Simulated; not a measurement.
**C$_{2}$H$_{8}$AlN: density, localisation and related maps**

```xyz
12

C    -0.4645    1.5458   -0.3831
N    -0.5382    0.2173    0.2570
C     0.7812   -0.4430    0.7029
Al   -0.2023   -1.6555   -0.5216
H    -1.4740    1.8618   -0.7144
H    -0.0463    2.3172    0.3017
H     0.1844    1.4852   -1.2781
H    -1.2080    0.2327    1.0367
H     0.8460   -0.5170    1.8041
H     1.6366    0.1365    0.3095
H     0.1495   -1.5761   -2.0766
H    -1.2481   -2.6978    0.0874
```

These are results of an electronic-structure code, UKS BLYP/def2-SVP, not measurements.

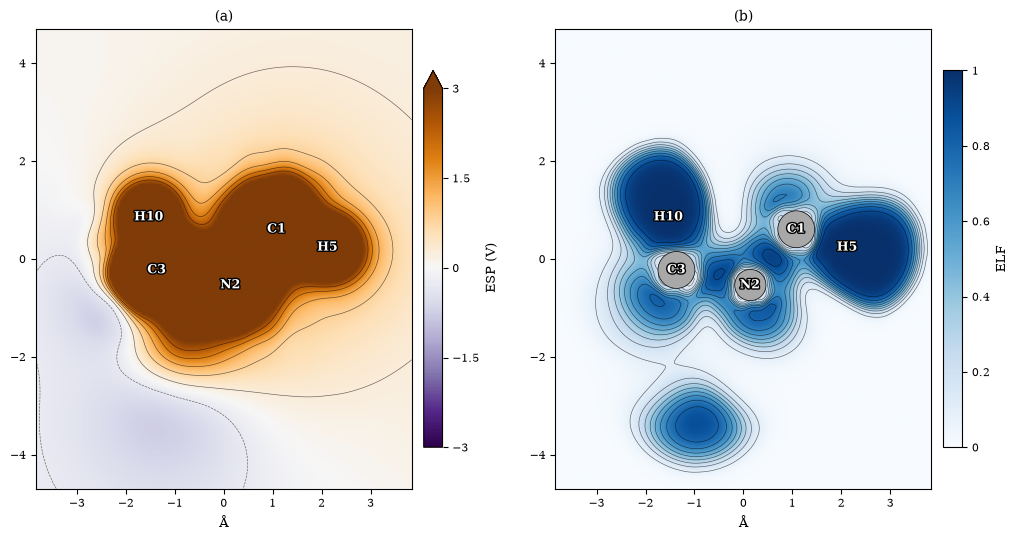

Figure 1. (a) molecular electrostatic potential; (b) ELF on the plane of atoms C1, N2 and C3. Grey discs cover the atomic cores in the ELF map.

Q: Interpret the plot.

A: Atoms in the plane: C, N and H.
C–N (1.48 Å): the ELF peaks at about 0.95 between the atoms (a covalent bond).
C–N (1.54 Å): the ELF peaks at about 0.90 between the atoms: localised, covalent bonding.
C–H (1.11 Å): the ELF climbs to about 1 towards the hydrogen, as it does in any bond to H; an ordinary covalent bond to hydrogen.
In this plane, outside the dense part of the molecule, the potential is most negative (−0.7 V) near H12, which lies off the plane.

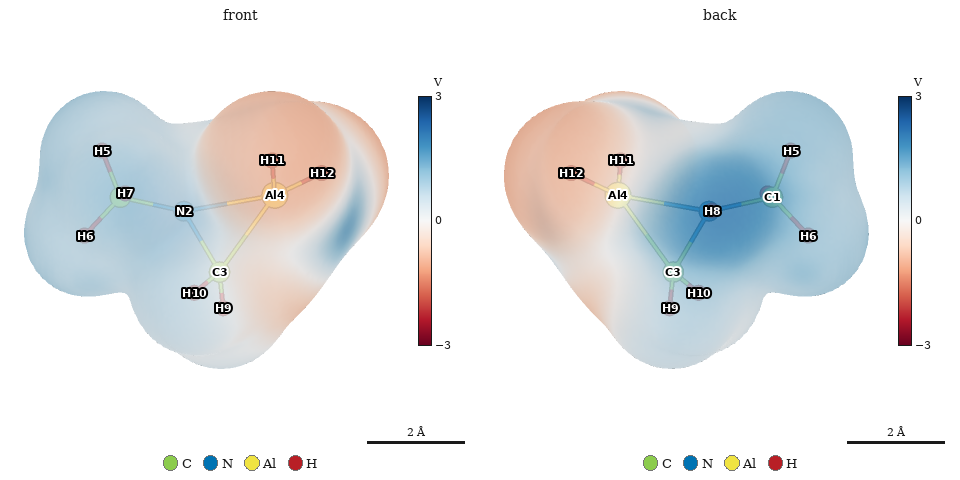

Figure 2. The electrostatic potential painted on the density surface at 0.002 e/bohr³, seen from the front and from behind; the colour scale runs from red (negative) to blue (positive).

Q: Where is the surface potential most negative and most positive?

A: The most negative region (about −0.9 V) lies over H11 and H12, the most positive (about +2.0 V) over H8.

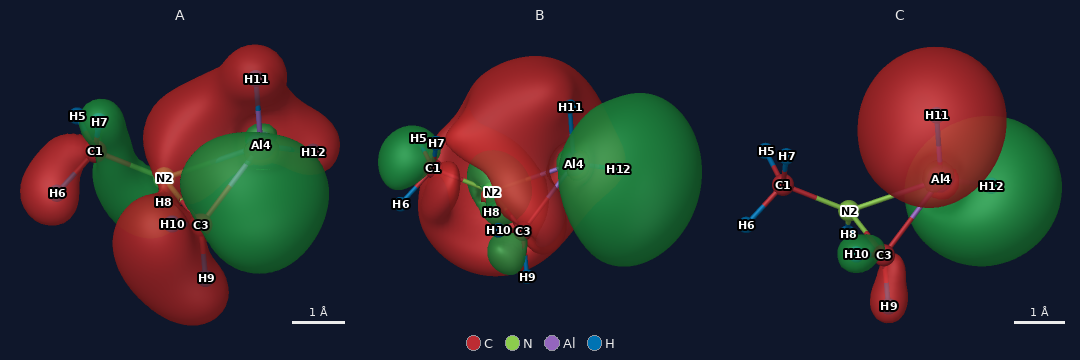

Figure 3. Three frontier orbitals at ±0.06 Å⁻³ᐟ² (green and red are the two phases), in no order.

Q: Which picture is the HOMO−1, the HOMO and the LUMO?

A: C is the HOMO−1 (−6.34 eV). It lies mainly on Al4 (about 35 %), H12 (about 30 %) and H11 (about 30 %). A is the HOMO (−5.25 eV). By Hirshfeld shares it lies mainly on C3 (about 40 %), Al4 (about 20 %) and N2 (about 15 %). B is the LUMO (−0.27 eV). Its weight (Hirshfeld) is mainly on Al4 (about 55 %), N2 (about 10 %), H8 (about 10 %) and C3 (about 5 %).

Q: What is the HOMO–LUMO gap?

A: 4.98 eV between the orbital energies.

Time and hardware: the BLYP/def2-SVP relaxation behind this (12 atoms in its input) took 31 s of wall time on 2 threads of Intel Xeon Platinum 8488C (Sapphire Rapids), with a peak memory of 0.19 GiB. The command was `dft run input.yaml --threads 2 --pin off --max-ram 3072MiB --backend cpu --events-out ev --progress --plain --runs-dir out`. The host was shared, so the time is rough. The program was a development build.
